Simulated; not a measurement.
# ReS: magnetic states

This session on ReS sets out to sweep the held total moment.

Program: an electronic-structure code. Level of theory: DFT PBE, scalar-relativistic, plane waves, PAW. These are calculated values, not measurements.

2 further runs of the same task are left out: 2 set aside as unsound or not needed.

**1. The system as given**

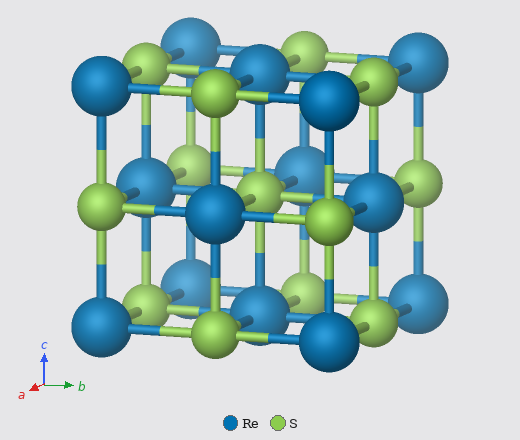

Start, viewed slightly off an axis; rhenium blue, sulfur green. Atoms on the faces are drawn again on the opposite ones. The cell drawn here is the conventional one.

Coordinates:

```
CELL_PARAMETERS angstrom
0.00000 2.46170 2.46170
2.46170 0.00000 2.46170
2.46170 2.46170 0.00000
ATOMIC_POSITIONS crystal
Re 0.00000 0.00000 0.00000
S 0.50000 0.50000 0.50000
```

It is the result of an earlier relaxation at this level (volume 14.92 Å³/atom; gap on the mesh: none (metal)).

This is a hypothetical structure, made by putting the elements on a prototype's sites.

**2. Held total moment: 0 μB**

The input, input.yaml:

```yaml
crystal:
  lattice:
    - [0.0, 2.4617002392, 2.4617002392]
    - [2.4617002392, 0.0, 2.4617002392]
    - [2.4617002392, 2.4617002392, 0.0]
  atoms:
    - { symbol: Re, position: [0.0, 0.0, 0.0] }
    - { symbol: S, position: [0.5, 0.5, 0.5] }
basis:
  ecutwfc: 420
kpoints:
  mp_grid: { grid: [14, 14, 14] }
hamiltonian:
  xc: pbe
scf:
  occupations: { method: gaussian, width: 0.1 }
  lower_state_search: "off"
output:
  forces: true
  stress: true
  eigenvalues: true
magnetization:
  spin_polarized: true
  initial_magnetization: 0.0
  spin_locking: { lock_magnetization: hard }
```

On the command line:

```
dft run input.yaml --threads 1 --pin off --max-ram 2560MiB --backend cpu --events-out ev --progress --plain --runs-dir out
```

Standard output, shortened:

```text
Warning: output.stress: scf.convergence.dr2_threshold = 1e-7 eV (the SCF's general default) is looser than the 2e-10 eV advised for a printed stress (1e-10 eV for each atom of the cell: 2). What an SCF threshold leaves in a stress goes as its square root, and in the free energy as the [...]
Warning: RAYON_NUM_THREADS=1 ignored (pool sized by the plan → 1); use --threads N
[...]
Pseudopotentials: kind: paw
Pseudopotential: Re, paw, valence charge 15, recommended cutoff 420 eV (normal), Re.paw
Pseudopotential: S, paw, valence charge 6, recommended cutoff 420 eV (normal), S.paw
Functional definition: PBE
[...]
Crystal: 2 atoms, lattice volume = 29.836 Å³
Basis set: ecut = 420 eV, 561 PW (Γ), exchange–correlation on 48×48×48 points (8 copies of the dense FFT grid, shifted against one another)
Bands: 15, of which v1, the nominal top of the filled ones, is band 11 counted from 1 (10 counted from 0)
Symmetry: 48 space group operations
Space group: Fm-3m (ITA 225), of the structure as read, at distance tolerance 3.1e-5 Å
k-points: 104 of 2744
[...]
SCF iter   1: F=—  HF=-11768.258996 eV  |F-HF|=—  |Δ(HF+E_count)|=         —  Δρ=2.29e-2 (↑2.29e-2 ↓2.29e-2)  dr2=6.45e-1  dr2_m=0.00e0  M=0.000 μB ∫|m|=0.000 μB  β_m=0.30  ethr=3.09e-3  ⟨swp⟩=1.0  Hψ=11052  notcnv=0
[...]
spin=Collinear: Kerker preconditioning applied to the charge; magnetization (m = ρ↑ − ρ↓) channel mixes plain (no charge-response kernel on spin).
[...]
SCF iter   7: F=-11768.116965 eV  HF=-11768.116965 eV  |F-HF|=8.03e-9  |Δ(HF+E_count)|=   4.43e-7  Δρ=4.16e-6 (↑4.16e-6 ↓4.16e-6)  dr2=1.36e-8  dr2_m=0.00e0  M=0.000 μB ∫|m|=0.000 μB  ethr=4.76e-10  ⟨swp⟩=5.1  Hψ=6696  notcnv=0
[...]
SCF converged after 7 iterations
Stability checked in part: among states of this total moment the steps that led to this state did not find it unstable. No probe was made; neither looks for a lower state of another moment (fixed_total_moment; see scf.lower_state_search)
Magnetization: 0.0000 μB (10.5000 up, 10.5000 down)
Absolute magnetization: 0.0000 μB (∫|ρ↑−ρ↓|)
Spin contamination: 0.0000 ħ² per cell (⟨S²⟩ above its minimum at these occupations)
Per-site moments (μB) at R_I (Å): [(0.0, 1.0154513486699999), (0.0, 1.0154513486699999)]
Free energy (F): -11768.116965 eV
[...]
E sigma→0 (E₀):  -11768.108398 eV
Entropy (-TS):   -0.017135 eV (-8.567 meV/atom)
Fermi energy:    17.909527 (↑ 17.909527, ↓ 17.909527) eV
[...]
--- Forces (eV/Å), atoms counted from 1 ---
  atom   1  Re    -0.00000000    -0.00000000     0.00000000
  atom   2  S      0.00000000    -0.00000000     0.00000000
[...]
--- Stress (GPa, compression-positive) ---
        0.000283      -0.000000       0.000000
       -0.000000       0.000283       0.000000
        0.000000      -0.000000       0.000283
  P = ⅓ Tr σ = 0.0003 GPa (0.003 kbar)
--- Band table (eV; the first three rows and the last of 208) ---
  k-point 0 ↑: bands = ["-62.2806", "-24.2117", "-24.2117", "-24.2117", "0.9396", "14.8512", "14.8512", "14.8512", "15.0696", "15.0696", "15.0696", "15.4675", "15.4675", "20.3619", "26.7580"]
[...]
```

Run time: 5.3 s. Hardware: 1 thread of Intel Xeon at 2.50GHz (Skylake/Cascade Lake), shared host; peak memory 0.36 GiB.

Result: -5884.0542 eV/atom at zero smearing, pressure 0.00 GPa and no gap on the mesh. The log warns that no starting moments were given.

**3. Held total moment: 0.38 μB**

input.yaml, as its differences from that of step 2:

```diff
@@ -23,3 +23,3 @@
   spin_polarized: true
-  initial_magnetization: 0.0
+  initial_magnetization: 0.38
   spin_locking: { lock_magnetization: hard }
```

On the command line:

```
dft run input.yaml --threads 1 --pin off --max-ram 2560MiB --backend cpu --events-out ev --progress --plain --runs-dir out
```

Standard output, shortened:

```text
Warning: output.stress: scf.convergence.dr2_threshold = 1e-7 eV (the SCF's general default) is looser than the 2e-10 eV advised for a printed stress (1e-10 eV for each atom of the cell: 2). What an SCF threshold leaves in a stress goes as its square root, and in the free energy as the [...]
Warning: RAYON_NUM_THREADS=1 ignored (pool sized by the plan → 1); use --threads N
[...]
Pseudopotentials: kind: paw
Pseudopotential: Re, paw, valence charge 15, recommended cutoff 420 eV (normal), Re.paw
Pseudopotential: S, paw, valence charge 6, recommended cutoff 420 eV (normal), S.paw
Functional definition: PBE
[...]
Crystal: 2 atoms, lattice volume = 29.836 Å³
Basis set: ecut = 420 eV, 561 PW (Γ), exchange–correlation on 48×48×48 points (8 copies of the dense FFT grid, shifted against one another)
Bands: 15, of which v1, the nominal top of the filled ones, is band 11 counted from 1 (10 counted from 0)
Symmetry: 48 space group operations
Space group: Fm-3m (ITA 225), of the structure as read, at distance tolerance 3.1e-5 Å
[...]
Magnetization: 0.3800 μB (10.6900 up, 10.3100 down)
Absolute magnetization: 0.3819 μB (∫|ρ↑−ρ↓|, with the PAW one-centre terms)
Spin contamination: 0.0017 ħ² per cell (⟨S²⟩ above its minimum at these occupations)
Per-site moments (μB) at R_I (Å): [(0.2721627771692619, 1.0154513486699999), (0.01021133839645712, 1.0154513486699999)]
Free energy (F): -11768.118221 eV
[...]
E sigma→0 (E₀):  -11768.109687 eV
Entropy (-TS):   -0.017069 eV (-8.535 meV/atom)
Fermi energy:    17.907916 (↑ 17.901343, ↓ 17.914488) eV
[...]
--- Forces (eV/Å), atoms counted from 1 ---
  atom   1  Re    -0.00000000    -0.00000000    -0.00000000
  atom   2  S      0.00000000    -0.00000000    -0.00000000
[...]
--- Stress (GPa, compression-positive) ---
        0.246661      -0.000000       0.000000
       -0.000000       0.246661      -0.000000
        0.000000       0.000000       0.246661
  P = ⅓ Tr σ = 0.2467 GPa (2.467 kbar)
--- Band table (eV; the first three rows and the last of 208) ---
  k-point 0 ↑: bands = ["-62.3500", "-24.3055", "-24.3055", "-24.3055", "0.9192", "14.8395", "14.8395", "14.8395", "14.9605", "14.9605", "14.9605", "15.3893", "15.3893", "20.3080", "26.7234"]
[...]
```

Run time: 8.4 s. Hardware: 1 thread of Intel Xeon at 2.50GHz (Skylake/Cascade Lake), shared host; peak memory 0.38 GiB.

This run gives -5884.0548 eV/atom at zero smearing, pressure 0.25 GPa and no gap on the mesh. Site moments in spheres: Re +0.27 μB; cell moment 0.38 μB.

**4. Held total moment: 0.75 μB**

input.yaml, as its differences from that of step 3:

```diff
@@ -23,3 +23,3 @@
   spin_polarized: true
-  initial_magnetization: 0.38
+  initial_magnetization: 0.75
   spin_locking: { lock_magnetization: hard }
```

On the command line:

```
dft run input.yaml --threads 1 --pin off --max-ram 2560MiB --backend cpu --events-out ev --progress --plain --runs-dir out
```

Standard output, shortened:

```text
[...]
SCF converged after 8 iterations
Stability checked in part: among states of this total moment the steps that led to this state did not find it unstable. No probe was made; neither looks for a lower state of another moment (fixed_total_moment; see scf.lower_state_search)
Magnetization: 0.7500 μB (10.8750 up, 10.1250 down)
Absolute magnetization: 0.7536 μB (∫|ρ↑−ρ↓|, with the PAW one-centre terms)
Spin contamination: 0.0033 ħ² per cell (⟨S²⟩ above its minimum at these occupations)
Per-site moments (μB) at R_I (Å): [(0.5387464775211032, 1.0154513486699999), (0.01957289066458742, 1.0154513486699999)]
Free energy (F): -11768.120922 eV
[...]
E sigma→0 (E₀):  -11768.113497 eV
Entropy (-TS):   -0.014850 eV (-7.425 meV/atom)
Fermi energy:    17.899258 (↑ 17.893990, ↓ 17.904527) eV
[...]
--- Forces (eV/Å), atoms counted from 1 ---
  atom   1  Re    -0.00000000     0.00000000    -0.00000000
  atom   2  S      0.00000000    -0.00000000    -0.00000000
[...]
--- Stress (GPa, compression-positive) ---
        0.993350      -0.000000       0.000000
       -0.000000       0.993350      -0.000000
        0.000000      -0.000000       0.993350
  P = ⅓ Tr σ = 0.9934 GPa (9.934 kbar)
--- Band table (eV; the first three rows and the last of 208) ---
  k-point 0 ↑: bands = ["-62.4126", "-24.3920", "-24.3920", "-24.3920", "0.8999", "14.8282", "14.8282", "14.8282", "14.8580", "14.8580", "14.8580", "15.3165", "15.3165", "20.2581", "26.6919"]
[...]
```

Run time: 11 s. Hardware: 1 thread of Intel Xeon at 2.50GHz (Skylake/Cascade Lake), shared host; peak memory 0.38 GiB.

Read-out: -5884.0567 eV/atom at zero smearing, pressure 0.99 GPa and no gap on the mesh. Site moments in spheres: Re +0.54 μB; cell moment 0.75 μB.

**5. Held total moment: 1.12 μB**

input.yaml, as its differences from that of step 4:

```diff
@@ -23,3 +23,3 @@
   spin_polarized: true
-  initial_magnetization: 0.75
+  initial_magnetization: 1.12
   spin_locking: { lock_magnetization: hard }
```

On the command line:

```
dft run input.yaml --threads 1 --pin off --max-ram 2560MiB --backend cpu --events-out ev --progress --plain --runs-dir out
```

Standard output, shortened:

```text
[...]
SCF converged after 8 iterations
Stability checked in part: among states of this total moment the steps that led to this state did not find it unstable. No probe was made; neither looks for a lower state of another moment (fixed_total_moment; see scf.lower_state_search)
Magnetization: 1.1200 μB (11.0600 up, 9.9400 down)
Absolute magnetization: 1.1240 μB (∫|ρ↑−ρ↓|, with the PAW one-centre terms)
Spin contamination: 0.0057 ħ² per cell (⟨S²⟩ above its minimum at these occupations)
Per-site moments (μB) at R_I (Å): [(0.8027312898865172, 1.0154513486699999), (0.03183343356406435, 1.0154513486699999)]
Free energy (F): -11768.119077 eV
[...]
E sigma→0 (E₀):  -11768.112724 eV
Entropy (-TS):   -0.012706 eV (-6.353 meV/atom)
Fermi energy:    17.897226 (↑ 17.915636, ↓ 17.878816) eV
[...]
--- Forces (eV/Å), atoms counted from 1 ---
  atom   1  Re    -0.00000000     0.00000000     0.00000000
  atom   2  S      0.00000000    -0.00000000     0.00000000
[...]
--- Stress (GPa, compression-positive) ---
        2.320122       0.000000       0.000000
        0.000000       2.320122      -0.000000
       -0.000000       0.000000       2.320122
  P = ⅓ Tr σ = 2.3201 GPa (23.201 kbar)
--- Band table (eV; the first three rows and the last of 208) ---
  k-point 0 ↑: bands = ["-62.4663", "-24.4700", "-24.4700", "-24.4700", "0.8835", "14.7608", "14.7608", "14.7608", "14.8200", "14.8200", "14.8200", "15.2489", "15.2489", "20.2130", "26.6614", "30.5590"]
[...]
```

Run time: 9.2 s. Hardware: 1 thread of Intel Xeon at 2.50GHz (Skylake/Cascade Lake), shared host; peak memory 0.38 GiB.

Read-out: -5884.0564 eV/atom at zero smearing, pressure 2.32 GPa and no gap on the mesh. Site moments in spheres: Re +0.80 μB; cell moment 1.12 μB.

**6. Held total moment: 1.5 μB**

input.yaml, as its differences from that of step 5:

```diff
@@ -23,3 +23,3 @@
   spin_polarized: true
-  initial_magnetization: 1.12
+  initial_magnetization: 1.5
   spin_locking: { lock_magnetization: hard }
```

On the command line:

```
dft run input.yaml --threads 1 --pin off --max-ram 2560MiB --backend cpu --events-out ev --progress --plain --runs-dir out
```

Standard output, shortened:

```text
Warning: output.stress: scf.convergence.dr2_threshold = 1e-7 eV (the SCF's general default) is looser than the 2e-10 eV advised for a printed stress (1e-10 eV for each atom of the cell: 2). What an SCF threshold leaves in a stress goes as its square root, and in the free energy as the [...]
Warning: RAYON_NUM_THREADS=1 ignored (pool sized by the plan → 1); use --threads N
[...]
Pseudopotentials: kind: paw
Pseudopotential: Re, paw, valence charge 15, recommended cutoff 420 eV (normal), Re.paw
Pseudopotential: S, paw, valence charge 6, recommended cutoff 420 eV (normal), S.paw
Functional definition: PBE
[...]
Crystal: 2 atoms, lattice volume = 29.836 Å³
Basis set: ecut = 420 eV, 561 PW (Γ), exchange–correlation on 48×48×48 points (8 copies of the dense FFT grid, shifted against one another)
Bands: 16, of which v1, the nominal top of the filled ones, is band 11 counted from 1 (10 counted from 0)
Symmetry: 48 space group operations
Space group: Fm-3m (ITA 225), of the structure as read, at distance tolerance 3.1e-5 Å
[...]
Magnetization: 1.5000 μB (11.2500 up, 9.7500 down)
Absolute magnetization: 1.5033 μB (∫|ρ↑−ρ↓|, with the PAW one-centre terms)
Spin contamination: 0.0078 ħ² per cell (⟨S²⟩ above its minimum at these occupations)
Per-site moments (μB) at R_I (Å): [(1.0720189884701348, 1.0154513486699999), (0.04727354432801127, 1.0154513486699999)]
Free energy (F): -11768.105995 eV
[...]
E sigma→0 (E₀):  -11768.098617 eV
Entropy (-TS):   -0.014756 eV (-7.378 meV/atom)
Fermi energy:    17.912097 (↑ 17.958792, ↓ 17.865401) eV
[...]
--- Forces (eV/Å), atoms counted from 1 ---
  atom   1  Re    -0.00000000     0.00000000     0.00000000
  atom   2  S      0.00000000    -0.00000000     0.00000000
[...]
--- Stress (GPa, compression-positive) ---
        4.249804      -0.000000      -0.000000
       -0.000000       4.249804       0.000000
        0.000000       0.000000       4.249804
  P = ⅓ Tr σ = 4.2498 GPa (42.498 kbar)
--- Band table (eV; the first three rows and the last of 208) ---
  k-point 0 ↑: bands = ["-62.4929", "-24.5242", "-24.5242", "-24.5242", "0.8648", "14.6755", "14.6755", "14.6755", "14.8082", "14.8082", "14.8082", "15.1911", "15.1911", "20.1705", "26.6290", "30.5286"]
[...]
```

Wall time 10 s (1 thread of Intel Xeon at 2.50GHz (Skylake/Cascade Lake), shared host); peak memory 0.38 GiB.

Result: -5884.0493 eV/atom at zero smearing, pressure 4.25 GPa and no gap on the mesh. Site moments in spheres: Re +1.07 μB; cell moment 1.50 μB.

(Continued in part 2 of 2.)
